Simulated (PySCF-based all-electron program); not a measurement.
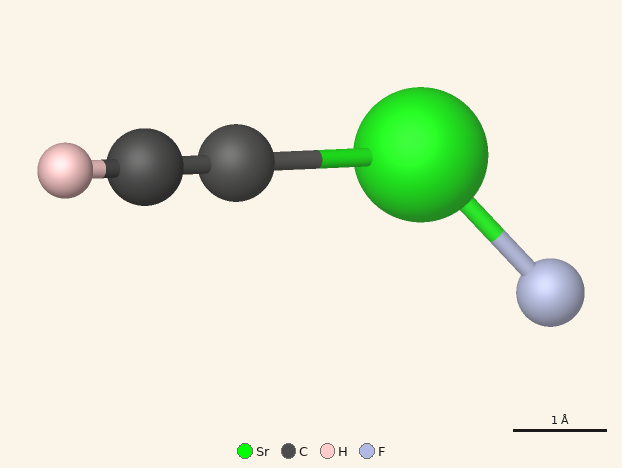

Source: calculation with PySCF-based all-electron program.

A ball-and-stick model of a molecule.

Geometry: a fixed input geometry, not necessarily a minimum.

### What is the molecular formula?

C2HFSr, 5 atoms: 2 carbon, 1 hydrogen, 1 fluorine and 1 strontium.

### Count the bonded pairs by element.

1 C–Sr, 1 C–H, 1 C–C, 1 F–Sr. Sticks follow a distance rule.
